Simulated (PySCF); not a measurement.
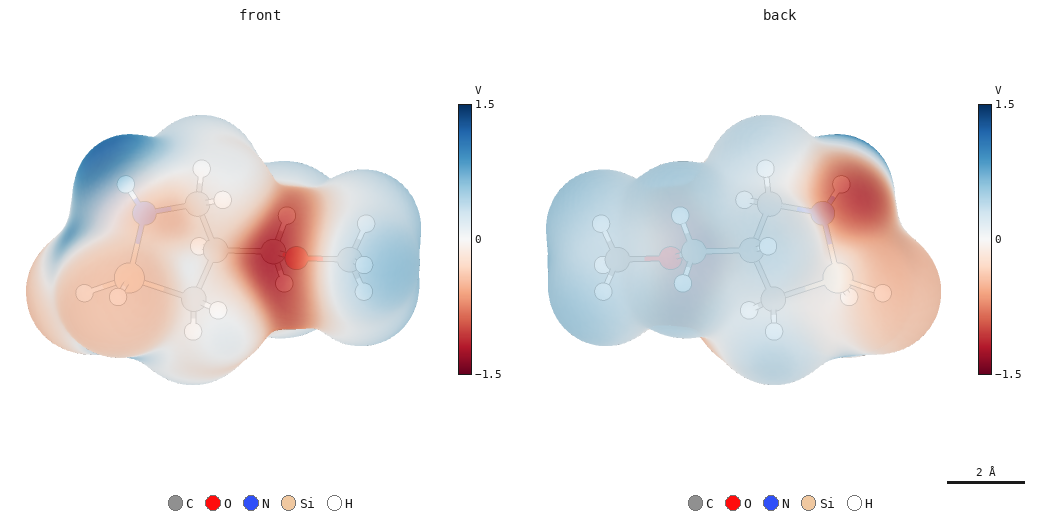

Figure. C5H13NOSi. The molecular electrostatic potential painted on the density surface at 0.001 e/bohr³, seen from the front and from behind; the colour scale runs from red (negative) to blue (positive).

Geometry: PBE0-D3(BJ)/def2-SVP.

Computed with PySCF, PBE0/pcSseg-1, SCF density, gas phase, non-relativistic.

Input

```
{"job": {"kind": "nmr", "xc": "PBE0", "basis": "pcSseg-1"}, "charge": 0, "multiplicity": 1}
C      3.043097    -0.787853    -0.070682
O      1.669878    -0.625847     0.081184
C      1.194917     0.604401    -0.382039
C     -0.304928     0.686694    -0.167859
C     -0.687538     0.661669     1.318830
N     -2.118112     0.430202     1.383846
Si    -2.728387    -0.472615     0.030494
C     -1.080700    -0.430625    -0.887920
H      3.616839    -0.023742     0.491185
H      3.353762    -0.728273    -1.133278
H      3.313580    -1.780614     0.316228
H      1.426055     0.726813    -1.461279
H      1.700528     1.438813     0.150323
H     -0.636456     1.658236    -0.575417
H     -0.416283     1.625118     1.787687
H     -0.094301    -0.125035     1.825857
H     -2.540789     0.483272     2.300974
H     -3.194228    -1.865206     0.344656
H     -3.869823     0.201715    -0.670436
H     -1.148258    -0.254848    -1.972093
H     -0.559246    -1.390225    -0.736103
```

Command:

```sh
OMP_NUM_THREADS=1 python probes_run.py task.json out
```

Describe the electrostatic potential map.

The most negative region (about −1.1 V, or −25 kcal/mol for a unit charge) lies over O2 and N6, the most positive (about +1.1 V, or +25 kcal/mol for a unit charge) over H17.

How polar is the molecule by this calculation?

Its dipole moment is 1.90 D.

Time and hardware: the PBE0/pcSseg-1 NMR shielding run behind this (21 atoms in its input) took 2.1 min on one thread of AMD EPYC, with a peak memory of 0.88 GiB. The host was shared, so the time is rough.
